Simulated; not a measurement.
A series of calculations on C2H3BF2

## 1. Relaxation

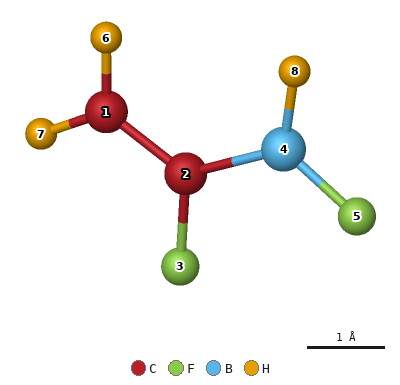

C₂H₃BF₂, before the relaxation. The picture is a ball-and-stick view, seen at a tilt.

The run was meant to prepare an end point of a later path (torsion) calculation, from a guessed geometry; whether the relaxed structure still is that end point isn't judged here.

Theory: RKS PBE0/def2-SVP.

The input:
```yaml
crystal:
  periodic: [false, false, false]
  atoms:
    - { symbol: C, position_ang: [-1.13342, 0.02162, 0.63435] }
    - { symbol: C, position_ang: [0.1516, 0.2426, 0.35759] }
    - { symbol: F, position_ang: [0.86201, 0.9542, 1.2735] }
    - { symbol: B, position_ang: [0.90595, -0.244, -0.91879] }
    - { symbol: F, position_ang: [2.17744, 0.02896, -1.07286] }
    - { symbol: H, position_ang: [-1.74605, -0.53391, -0.04964] }
    - { symbol: H, position_ang: [-1.58998, 0.38731, 1.53918] }
    - { symbol: H, position_ang: [0.37246, -0.85679, -1.76332] }
basis:
  gaussian: { orbitals: def2-SVP }
hamiltonian:
  xc: pbe0
relax:
  f_tol: 0.015
  max_steps: 40
output:
  orbitals: {}
```

Command:
```bash
dft run input.yaml --threads 1 --pin off --max-ram 2048MiB --backend cpu --events-out ev --progress --plain --runs-dir out
```

### Where does the relaxation end?

Over 6 geometry steps the energy falls by 0.052 eV. Largest force component: 0.72 eV/Å at the start, 0.0057 eV/Å at the end. The largest moves after the best rigid fit, 0.072 Å, are those of H6 and H8. By element the largest moves are H 0.072 Å, C 0.042 Å, F 0.033 Å, B 0.026 Å. Among the contacts that change: B4–H8 1.172 → 1.208 Å, C2–F3 1.360 → 1.339 Å, C1–H6 1.073 → 1.091 Å, C1–H7 1.077 → 1.094 Å. Among the angles between lasting bonds that change: C1–C2–B4 125.7° → 122.6°, C1–C2–F3 116.8° → 119.9°.

Step by step:

```tsv
step	E − E(0), eV	largest force component, eV/Å
0	0.0000	0.7227
1	-0.0430	0.4118
2	-0.0510	0.0502
3	-0.0511	0.1214
4	-0.0515	0.0511
5	-0.0518	0.0265
6	-0.0518	0.0057
```

The structure at the end:

```xyz
8

C    -1.1224    0.0206    0.6249
C     0.1726    0.2629    0.3877
F     0.8947    0.9594    1.2744
B     0.8965   -0.2352   -0.8962
F     2.1741    0.0325   -1.0796
H    -1.7024   -0.5477   -0.1040
H    -1.6192    0.3766    1.5316
H     0.3062   -0.8691   -1.7387
```

After the run, drawn alike:

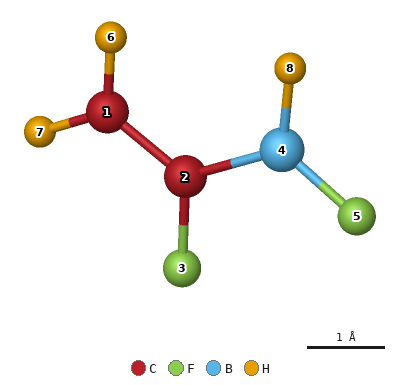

## 2. Relaxation

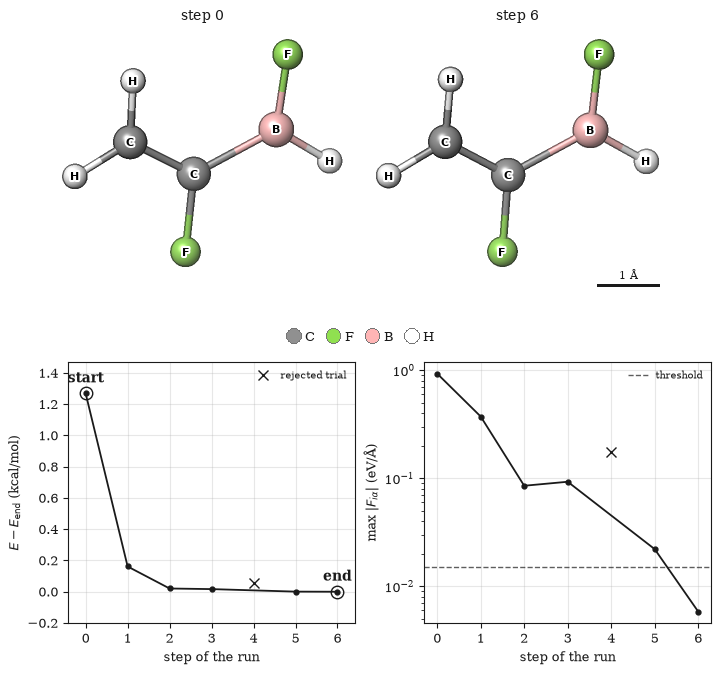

First and last geometry of a relaxation of C$_{2}$H$_{3}$BF$_{2}$, with the history of the run. Style: ball-and-stick. Shown at a tilt.

The run was meant to prepare an end point of a later path (torsion) calculation, from a guessed geometry; whether the relaxed structure still is that end point isn't judged here.

Computed with an electronic-structure code, RKS PBE0/def2-SVP.

The input:
```yaml
crystal:
  periodic: [false, false, false]
  atoms:
    - { symbol: C, position_ang: [-1.13342, 0.02162, 0.63435] }
    - { symbol: C, position_ang: [0.1516, 0.2426, 0.35759] }
    - { symbol: F, position_ang: [0.86201, 0.9542, 1.2735] }
    - { symbol: B, position_ang: [0.90595, -0.244, -0.91879] }
    - { symbol: F, position_ang: [0.26829, -0.92582, -1.83718] }
    - { symbol: H, position_ang: [-1.74605, -0.53391, -0.04964] }
    - { symbol: H, position_ang: [-1.58998, 0.38731, 1.53918] }
    - { symbol: H, position_ang: [2.04273, -0.02037, -1.09505] }
basis:
  gaussian: { orbitals: def2-SVP }
hamiltonian:
  xc: pbe0
relax:
  f_tol: 0.015
  max_steps: 40
```

Command:
```bash
dft run input.yaml --threads 1 --pin off --max-ram 2048MiB --backend cpu --events-out ev --progress --plain --runs-dir out
```

**Read the history and describe the run.**

It converged. After 5 accepted moves (6 points after the start) the energy has fallen by 1.27 kcal/mol. Largest force component: 0.93 eV/Å at the start, 0.0059 eV/Å at the end. The line search rejected the trial step at point 4 of the run, counted from 0. The largest move after the best rigid fit is that of F5, 0.061 Å. By element the largest moves are F 0.061 Å, H 0.047 Å, C 0.022 Å, B 0.019 Å. Some distances before and after: B4–H8 1.172 → 1.207 Å, C2–F3 1.360 → 1.341 Å, C1–H6 1.073 → 1.091 Å, C1–H7 1.077 → 1.093 Å. Among the angles between lasting bonds that change: C1–C2–F3 116.8° → 119.8°. Cost: 21 s on 1 thread of Intel(R) Xeon(R) Platinum 8488C (Sapphire Rapids), with other jobs on the host, peak memory 0.25 GiB.

## 3. Path

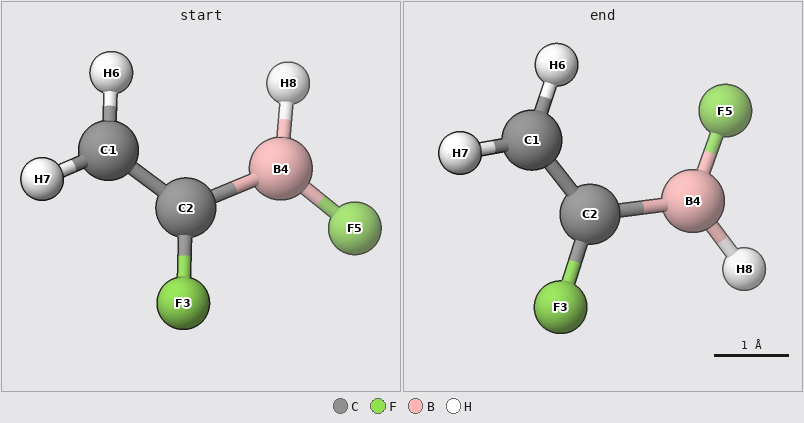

The two relaxed end points of a path for C2H3BF2. A ball-and-stick model, seen at a tilt.

Theory: RKS PBE0/def2-SVP.

Input file:
```yaml
crystal:
  periodic: [false, false, false]
  atoms:
    - { symbol: C, position_ang: [-1.122434, 0.02055, 0.624846] }
    - { symbol: C, position_ang: [0.172581, 0.262922, 0.387689] }
    - { symbol: F, position_ang: [0.894663, 0.959325, 1.274418] }
    - { symbol: B, position_ang: [0.896481, -0.235141, -0.896223] }
    - { symbol: F, position_ang: [2.174114, 0.032461, -1.079617] }
    - { symbol: H, position_ang: [-1.702364, -0.547637, -0.104023] }
    - { symbol: H, position_ang: [-1.619248, 0.376572, 1.531598] }
    - { symbol: H, position_ang: [0.306217, -0.869062, -1.738678] }
basis:
  gaussian: { orbitals: def2-SVP }
hamiltonian:
  xc: pbe0
neb:
  order_check: false
  images: 7
  f_tol: 0.03
  max_iterations: 57
  initial_path: idpp
  final_atoms:
    - { symbol: C, position_ang: [-1.12180578, 0.01720908, 0.61750936] }
    - { symbol: C, position_ang: [0.17353253, 0.26719022, 0.39495799] }
    - { symbol: F, position_ang: [0.88164764, 0.96510136, 1.29465369] }
    - { symbol: B, position_ang: [0.95612295, -0.20339, -0.86954456] }
    - { symbol: F, position_ang: [0.301526, -0.89479477, -1.78784142] }
    - { symbol: H, position_ang: [-1.68846638, -0.55140207, -0.12177876] }
    - { symbol: H, position_ang: [-1.62907598, 0.3673256, 1.52067779] }
    - { symbol: H, position_ang: [2.12652903, 0.03275058, -1.0486241] }
```

Run as
```bash
dft run input.yaml --threads 1 --pin off --max-ram 2048MiB --backend cpu --events-out ev --progress --plain --runs-dir out
```

Q: Predict the minimum-energy path and its barrier.

A: Forward barrier 0.36 eV, backward barrier 0.33 eV, with image 4 at the top; the reaction energy is +0.02 eV. The motion is a rotation about the C2–B4 bond by about 180°. No bond forms or breaks between the ends. Bond angles that change up to the highest image, for instance: F3–C2–B4 117.5° → 111.8°, C1–C2–B4 122.6° → 127.8°. The band converged in 7 iterations, with a climbing image at the top.

Energies of the converged images:

| image | path (Å) | E (eV) |
| --- | --- | --- |
| 0 | 0.00 | 0.000 |
| 1 | 0.51 | 0.043 |
| 2 | 1.02 | 0.161 |
| 3 | 1.52 | 0.297 |
| 4 | 2.03 | 0.356 |
| 5 | 2.56 | 0.298 |
| 6 | 3.09 | 0.168 |
| 7 | 3.62 | 0.061 |
| 8 | 4.15 | 0.025 |

The geometry at the top of the path:

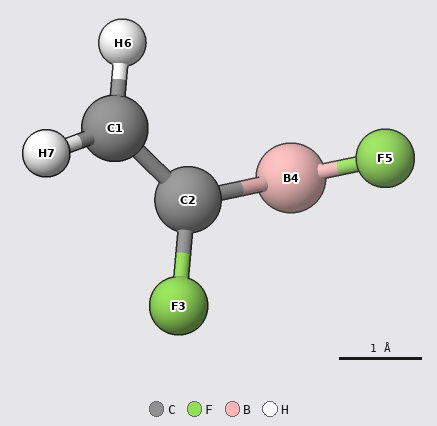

Cost: 2.6 min on 1 thread of Intel(R) Xeon(R) Platinum 8488C (Sapphire Rapids) (shared host), peak memory 0.25 GiB.
